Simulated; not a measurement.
# Geometry relaxation, with input and output: C2H9ClOSi (part 1 of 2)

System: C2H9ClOSi.
Method: RKS revPBE-D4/6-31G.

The input holds or restrains some coordinates. It belongs to a series of runs on one base structure; here: pulled along the bonds that form and break, towards end B. Figures and captions count atoms from 1; the log counts them from 0 in places.

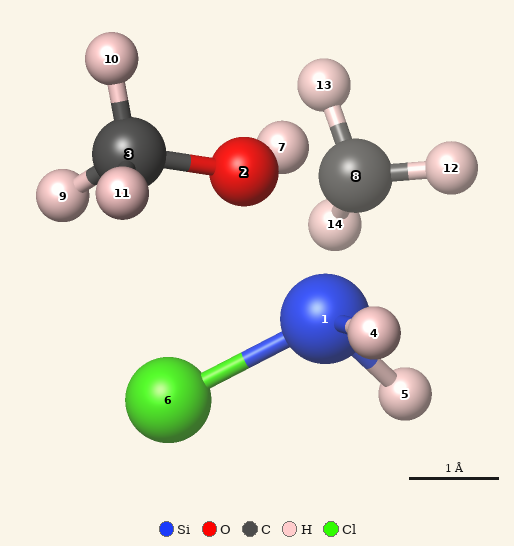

Figure 1. The input geometry (ball-and-stick view, seen at a tilt; atoms are numbered from 1 in the order of the input). Bond lengths as drawn: Cl–Si 2.02 Å, C–H 1.08 to 1.10 Å, C–O 1.40 Å and H–Si 1.45 to 1.48 Å.

Results in brief

```tsv
quantity	value
outcome	converged under the restraints of the input
total energy	−24661.0288 eV
mean-field energy	−24660.2121 eV
largest force (length of the vector) at the end, held atoms and coordinates included	0.658 eV/Å
hardware	1 thread of Arm Neoverse V1, 24 GiB of memory available, shared host
wall time	83 s
peak memory	0.17 GiB
```

Input file
```yaml
crystal:
  periodic: [false, false, false]
  atoms:
    - { symbol: Si, position_ang: [-0.5181, 1.165, 0.456] }
    - { symbol: O, position_ang: [-0.5922, -0.7079, -0.4193] }
    - { symbol: C, position_ang: [-0.8182, -1.9765, 0.1202] }
    - { symbol: H, position_ang: [-1.8823, 1.2648, -0.0348] }
    - { symbol: H, position_ang: [-0.1735, 2.5772, 0.7182] }
    - { symbol: Cl, position_ang: [-0.2738, 0.3957, 2.3128] }
    - { symbol: H, position_ang: [0.535, -0.1555, -0.6505] }
    - { symbol: C, position_ang: [1.3231, 0.9981, -0.6909] }
    - { symbol: H, position_ang: [-0.2868, -2.1066, 1.0688] }
    - { symbol: H, position_ang: [-0.4798, -2.7344, -0.592] }
    - { symbol: H, position_ang: [-1.888, -2.108, 0.2979] }
    - { symbol: H, position_ang: [1.133, 1.7623, -1.4363] }
    - { symbol: H, position_ang: [1.9186, 0.2305, -1.2086] }
    - { symbol: H, position_ang: [2.003, 1.3953, 0.0586] }
basis:
  gaussian: { orbitals: "6-31G" }
hamiltonian:
  xc: revpbe
  dispersion: d4
relax:
  f_tol: 0.15
  max_steps: 25
  restrain:
    - { distance: [0, 7], at: 1.87, k: 30.0 }
    - { distance: [6, 1], at: 0.97, k: 30.0 }
    - { distance: [0, 1], at: 3.07, k: 30.0 }
    - { distance: [6, 7], at: 2.37, k: 30.0 }
```

Launch command:
```bash
dft run input.yaml --threads 1 --pin off --max-ram 2048MiB --backend cpu --events-out ev --progress --plain --runs-dir out
```

Output
```
The last accepted step is kept in [file] (removed where the run ends without a failure and the disk answers)
Engine: dft, aarch64-unknown-linux-gnu
Functional definition: revPBE
  parameter kappa = 1.245
  parameter beta = 0.06672455060314922
  exchange = pbe_x(kappa = kappa, mu = beta*pi^2/3)
  correlation = pbe_c(beta = beta)
975 factors; integrals over basis functions are off by at most 1.6e-4 eV
mean field evaluation 1: about -24649.2611 eV, gradient 6.1e1 eV
mean field evaluation 2: about -24615.4820 eV, gradient 1.3e2 eV
mean field evaluation 4: about -24657.7291 eV, gradient 8.5e0 eV
mean field evaluation 8: about -24657.8875 eV, gradient 2.9e-1 eV
mean field evaluation 16: about -24657.8877 eV, gradient 5.0e-5 eV
mean field -24657.88772372 eV, -906.1606601301 hartree, gradient 5.0e-5 eV, S^2 0.000000; 0 other end points of the search recorded, 0 dependent functions left out
the calculation of the forces begins
reference -24657.88776283 eV, -906.1606615673 hartree; 30, 30 occupied and 41, 41 virtual orbitals, 975 factors
relax step   1: F+E_penalty+E_count = -24658.82777063 eV  Δ(F+E_penalty+E_count) = +0.000e0 eV  max|allowed force component| = 3.438e0 eV/Å  E_restraint = 32.02989685 eV  max|allowed force component, restraints' pulls added| = 2.901e1 eV/Å  Δτ_max = 0.0000 Å  (25 SCF iters, accepted)
  distance Si 0 - C 7 = 2.1756 Å
  distance H 6 - O 1 = 1.2764 Å
  distance Si 0 - O 1 = 2.0687 Å
  distance H 6 - C 7 = 1.3977 Å
these checks for a lower state are left out or cut short: starts, cluster_reference, orbital_swaps, neighbouring_geometries, increment
975 factors; integrals over basis functions are off by at most 1.7e-4 eV
mean field -24658.08015373 eV, -906.1677318027 hartree, gradient 2.1e-5 eV, S^2 0.000000; 0 other end points of the search recorded, 0 dependent functions left out
[... from here on the field's lines of each further geometry are left out, up to the last ...]
relax step   2: F+E_penalty+E_count = -24658.99622586 eV  Δ(F+E_penalty+E_count) = -1.685e-1 eV  max|allowed force component| = 5.064e0 eV/Å  E_restraint = 16.39114742 eV  max|allowed force component, restraints' pulls added| = 2.129e1 eV/Å  Δτ_max = 0.1948 Å  (31 SCF iters, accepted)
relax step   3: F+E_penalty+E_count = -24658.86783375 eV  Δ(F+E_penalty+E_count) = +1.284e-1 eV  max|allowed force component| = 5.185e0 eV/Å  E_restraint = 6.87559887 eV  max|allowed force component, restraints' pulls added| = 1.150e1 eV/Å  Δτ_max = 0.1948 Å  (27 SCF iters, accepted)
relax step   4: F+E_penalty+E_count = -24659.39216080 eV  Δ(F+E_penalty+E_count) = -5.243e-1 eV  max|allowed force component| = 3.514e0 eV/Å  E_restraint = 1.34082252 eV  max|allowed force component, restraints' pulls added| = 4.530e0 eV/Å  Δτ_max = 0.1946 Å  (27 SCF iters, accepted)
relax step   5: F+E_penalty+E_count = -24660.42372739 eV  Δ(F+E_penalty+E_count) = -1.032e0 eV  max|allowed force component| = 2.117e0 eV/Å  E_restraint = 0.07502668 eV  max|allowed force component, restraints' pulls added| = 1.202e0 eV/Å  Δτ_max = 0.1950 Å  (27 SCF iters, accepted)
relax step   6: F+E_penalty+E_count = -24660.87300619 eV  Δ(F+E_penalty+E_count) = -4.493e-1 eV  max|allowed force component| = 9.537e-1 eV/Å  E_restraint = 0.01063673 eV  max|allowed force component, restraints' pulls added| = 9.537e-1 eV/Å  Δτ_max = 0.1926 Å  (26 SCF iters, accepted)
relax step   7: F+E_penalty+E_count = -24660.91250697 eV  Δ(F+E_penalty+E_count) = -3.950e-2 eV  max|allowed force component| = 8.016e-1 eV/Å  E_restraint = 0.01500904 eV  max|allowed force component, restraints' pulls added| = 7.297e-1 eV/Å  Δτ_max = 0.1950 Å  (26 SCF iters, accepted)
relax step   8: F+E_penalty+E_count = -24660.92609422 eV  Δ(F+E_penalty+E_count) = -1.359e-2 eV  max|allowed force component| = 6.911e-1 eV/Å  E_restraint = 0.01034103 eV  max|allowed force component, restraints' pulls added| = 3.471e-1 eV/Å  Δτ_max = 0.0871 Å  (27 SCF iters, accepted)
relax step   9: F+E_penalty+E_count = -24660.94433795 eV  Δ(F+E_penalty+E_count) = -1.824e-2 eV  max|allowed force component| = 5.470e-1 eV/Å  E_restraint = 0.00895427 eV  max|allowed force component, restraints' pulls added| = 1.773e-1 eV/Å  Δτ_max = 0.1125 Å  (27 SCF iters, accepted)
relax step  10: F+E_penalty+E_count = -24660.95964342 eV  Δ(F+E_penalty+E_count) = -1.531e-2 eV  max|allowed force component| = 4.874e-1 eV/Å  E_restraint = 0.00900041 eV  max|allowed force component, restraints' pulls added| = 1.088e-1 eV/Å  Δτ_max = 0.1003 Å  (25 SCF iters, accepted)
relax step  11: F+E_penalty+E_count = -24660.96572453 eV  Δ(F+E_penalty+E_count) = -6.081e-3 eV  max|allowed force component| = 1.045e0 eV/Å  E_restraint = 0.01585658 eV  max|allowed force component, restraints' pulls added| = 6.840e-1 eV/Å  Δτ_max = 0.1950 Å  (25 SCF iters, rejected (line search))
relax step  12: F+E_penalty+E_count = -24660.97407729 eV  Δ(F+E_penalty+E_count) = -1.443e-2 eV  max|allowed force component| = 6.267e-1 eV/Å  E_restraint = 0.00847094 eV  max|allowed force component, restraints' pulls added| = 6.694e-2 eV/Å  Δτ_max = 0.0962 Å  (25 SCF iters, accepted)
relax step  13: F+E_penalty+E_count = -24660.98692421 eV  Δ(F+E_penalty+E_count) = -1.285e-2 eV  max|allowed force component| = 6.969e-1 eV/Å  E_restraint = 0.00908474 eV  max|allowed force component, restraints' pulls added| = 1.889e-1 eV/Å  Δτ_max = 0.0975 Å  (25 SCF iters, accepted)
relax step  14: F+E_penalty+E_count = -24661.00193481 eV  Δ(F+E_penalty+E_count) = -1.501e-2 eV  max|allowed force component| = 7.709e-1 eV/Å  E_restraint = 0.00958354 eV  max|allowed force component, restraints' pulls added| = 3.815e-1 eV/Å  Δτ_max = 0.1486 Å  (26 SCF iters, accepted)
relax step  15: F+E_penalty+E_count = -24661.01184072 eV  Δ(F+E_penalty+E_count) = -9.906e-3 eV  max|allowed force component| = 8.340e-1 eV/Å  E_restraint = 0.00800244 eV  max|allowed force component, restraints' pulls added| = 5.201e-1 eV/Å  Δτ_max = 0.1950 Å  (25 SCF iters, accepted)
relax step  16: F+E_penalty+E_count = -24661.00957774 eV  Δ(F+E_penalty+E_count) = +2.263e-3 eV  max|allowed force component| = 6.841e-1 eV/Å  E_restraint = 0.00770135 eV  max|allowed force component, restraints' pulls added| = 2.532e-1 eV/Å  Δτ_max = 0.1331 Å  (27 SCF iters, rejected (line search))
the calculation of the forces begins
reference -24660.21214470 eV, -906.2460810255 hartree; 30, 30 occupied and 41, 41 virtual orbitals, 975 factors
relax step  17: F+E_penalty+E_count = -24661.02873116 eV  Δ(F+E_penalty+E_count) = -1.689e-2 eV  max|allowed force component| = 5.271e-1 eV/Å  E_restraint = 0.00915446 eV  max|allowed force component, restraints' pulls added| = 1.307e-1 eV/Å  Δτ_max = 0.0666 Å  (26 SCF iters, accepted)
```

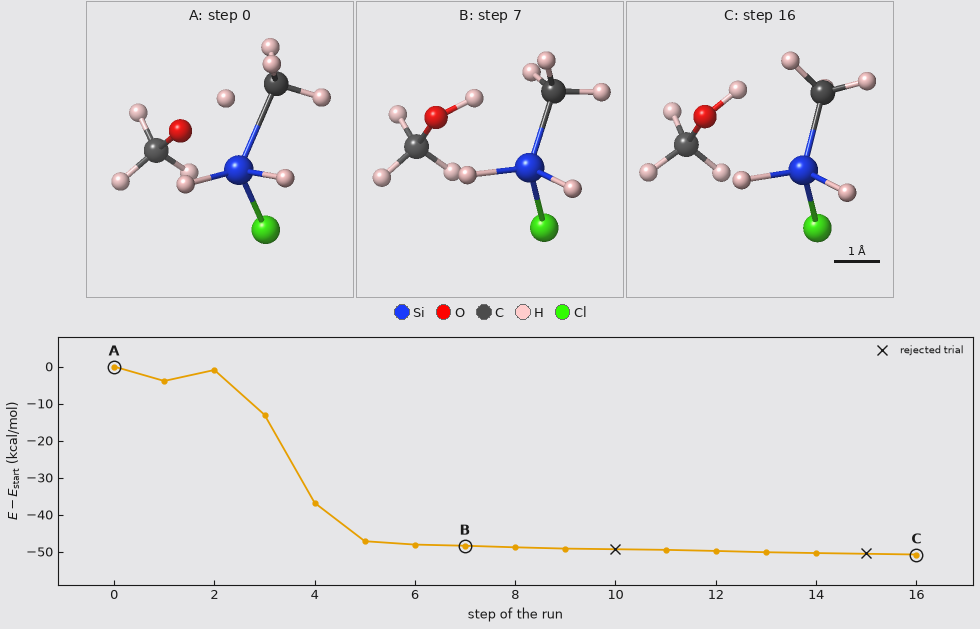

Figure 2. Frames of the restrained relaxation (ball-and-stick view, seen at a tilt) above the curves, on which the letters mark them (the first geometry is step 0 here and step 1 in the log).

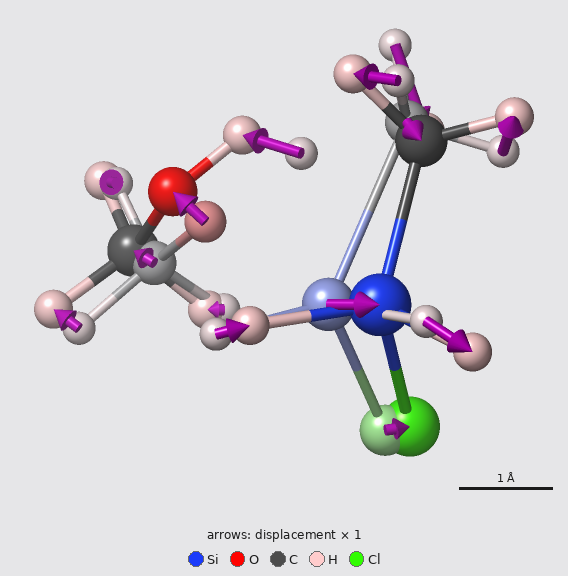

Figure 3. Start (faint) and end (solid) with the displacements as pink arrows, at true length (ball-and-stick view, seen at a tilt). The two geometries are laid on each other by the best rigid fit. Over 16 geometry steps the energy falls by 50.8 kcal/mol. Largest force component: 3.4 eV/Å at the start, 0.53 eV/Å at the end. The line search rejected the trial steps at points 10, 15 (counted from 0) and went back. The largest move after the best rigid fit is that of H13, 1.00 Å. Largest moves by element: H 1.00 Å, Si 0.64 Å, O 0.49 Å, C 0.34 Å, Cl 0.28 Å. Among the contacts that change: O2–H7 1.276 → 0.981 Å, Si1–C8 2.176 → 1.891 Å, Si1–Cl6 2.025 → 2.219 Å, O2–C3 1.397 → 1.474 Å. New bonds form: O2–H7 (1.28 → 0.98 Å). Among the angles that change: Si1–C8–H13 139.4° → 111.4°, H5–Si1–C8 88.3° → 110.0°, H4–Si1–C8 128.4° → 116.6°. (Atoms are counted from 1 in the order of the input.)

```
  distance Si 0 - C 7 = 1.8910 Å
  distance H 6 - O 1 = 0.9808 Å
  distance Si 0 - O 1 = 3.0719 Å
  distance H 6 - C 7 = 2.3770 Å
975 factors; integrals over basis functions are off by at most 1.7e-4 eV
mean field -24660.21210334 eV, -906.2460795056 hartree, gradient 1.0e-5 eV, S^2 0.000000; 1 other end points of the search recorded, 0 dependent functions left out
the calculation of the forces begins
reference -24660.21214470 eV, -906.2460810255 hartree; 30, 30 occupied and 41, 41 virtual orbitals, 975 factors
Total energy: -24661.02877252 eV, -906.2760915443 hartree
Atom 0 at    -0.211615     1.709482     0.573515 Å, force    -0.384254     0.119411     0.319428 eV/Å
Atom 1 at    -0.645189    -0.997435    -0.812504 Å, force    -0.295130    -0.049047     0.034537 eV/Å
Atom 2 at    -0.872292    -2.227215    -0.032405 Å, force    -0.003878     0.001080    -0.003056 eV/Å
Atom 3 at    -1.573072     1.500173    -0.022307 Å, force    -0.013802     0.009501    -0.005310 eV/Å
Atom 4 at    -0.085832     3.135321     1.075043 Å, force    -0.003898    -0.008033     0.012722 eV/Å
Atom 5 at    -0.062962     0.475144     2.412090 Å, force    -0.020311    -0.015214     0.021600 eV/Å
Atom 6 at     0.319572    -0.864798    -0.929303 Å, force     0.238544    -0.146867    -0.071455 eV/Å
Atom 7 at     1.268342     1.276046    -0.520886 Å, force     0.527144     0.070472    -0.387391 eV/Å
Atom 8 at    -0.463365    -2.146659     0.990137 Å, force    -0.000805     0.007860    -0.001317 eV/Å
Atom 9 at    -0.446487    -3.113971    -0.539361 Å, force    -0.008922    -0.003607    -0.000682 eV/Å
Atom 10 at    -1.963418    -2.339275     0.026624 Å, force     0.001152     0.002790     0.004577 eV/Å
Atom 11 at     0.958038     1.198429    -1.581280 Å, force     0.061107     0.005301     0.130660 eV/Å
Atom 12 at     1.740485     0.328477    -0.202813 Å, force    -0.027263     0.094393    -0.009531 eV/Å
Atom 13 at     2.037796     2.066280    -0.436451 Å, force    -0.069684    -0.088039    -0.044782 eV/Å
Dipole moment:     0.322522    -0.051200    -0.511919 e Å
```

Trajectory as extended XYZ (Å, eV, eV/Å), 17 frames, from step=1 to step=17
```
14
Properties=species:S:1:pos:R:3:forces:R:3 step=1 energy=-24658.82777
Si   -0.5181    1.1650    0.4560    0.2782   0.4584  -2.9756
O    -0.5922   -0.7079   -0.4193    1.6486   2.4767  -1.1172
C    -0.8182   -1.9765    0.1202   -0.0111  -1.2219   0.5750
H    -1.8823    1.2648   -0.0348   -1.0744   0.1928  -0.3132
H    -0.1735    2.5772    0.7182    0.3676   0.8005   0.0457
Cl   -0.2738    0.3957    2.3128    0.3474  -1.3117   3.4378
H     0.5350   -0.1555   -0.6505   -1.2304  -0.9564   0.2392
C     1.3231    0.9981   -0.6909   -0.3200   0.1030   0.1534
H    -0.2868   -2.1066    1.0688    0.1174  -0.2559   0.3620
H    -0.4798   -2.7344   -0.5920    0.0412  -0.3558  -0.1996
H    -1.8880   -2.1080    0.2979   -0.3976  -0.1113   0.0586
H     1.1330    1.7623   -1.4363   -0.1384   0.4238  -0.4491
H     1.9186    0.2305   -1.2086    0.2334  -0.3656  -0.2957
H     2.0030    1.3953    0.0586    0.1381   0.1234   0.4787
14
Properties=species:S:1:pos:R:3:forces:R:3 step=2 energy=-24658.99623
Si   -0.4585    1.2996    0.4622   -0.1846  -2.3819  -2.7799
O    -0.5725   -0.8244   -0.5141    1.6441   5.0640  -1.4883
C    -0.8203   -2.0070    0.1257    0.4853  -2.1416   0.5089
H    -1.8803    1.2692   -0.0338    0.0126   0.1105  -0.0969
H    -0.1628    2.6138    0.7235    0.6820   3.1624   0.7265
Cl   -0.2703    0.3882    2.3387    0.1769  -0.7610   1.8115
H     0.4175   -0.3107   -0.6417   -1.6946  -2.0902   0.3006
C     1.3445    1.0992   -0.6678   -1.1270  -2.2920  -0.3790
H    -0.2845   -2.1086    1.0734    0.0923  -0.2449   0.4170
H    -0.4800   -2.7475   -0.5920   -0.0612  -1.3334   0.0904
H    -1.8930   -2.1103    0.2984   -0.3335  -0.0244   0.0550
H     1.1333    1.7830   -1.4474    0.0394   1.4259  -0.9751
H     1.9091    0.2447   -1.1996   -0.9691   0.4494   0.6302
H     2.0178    1.4109    0.0745    1.2372   1.0570   1.1792
14
Properties=species:S:1:pos:R:3:forces:R:3 step=3 energy=-24658.86783
Si   -0.3942    1.4113    0.4687   -1.0482  -4.8894  -2.8127
O    -0.5657   -0.9193   -0.6019   -0.3389   4.7454  -1.7346
C    -0.8154   -2.0351    0.1287    0.0936  -2.4712   0.5465
H    -1.8688    1.2697   -0.0328    0.8666   0.2138   0.0979
H    -0.1527    2.6697    0.7381    0.8715   5.1852   1.3192
Cl   -0.2695    0.3838    2.3465    0.1585  -0.3619   0.9808
H     0.3147   -0.4761   -0.6463    0.4025  -0.9046   0.1327
C     1.3498    1.1920   -0.6390   -1.3786  -3.8405  -0.8991
H    -0.2829   -2.1106    1.0786    0.1441  -0.1195   0.4041
H    -0.4811   -2.7718   -0.5881   -0.1182  -2.0192   0.3661
H    -1.8947   -2.1103    0.2990   -0.1502  -0.0980   0.0972
H     1.1354    1.8076   -1.4612    0.1998   1.8874  -1.1819
H     1.8854    0.2578   -1.1828   -1.6029   1.1505   1.2246
H     2.0397    1.4313    0.0926    1.9005   1.5220   1.4592
```
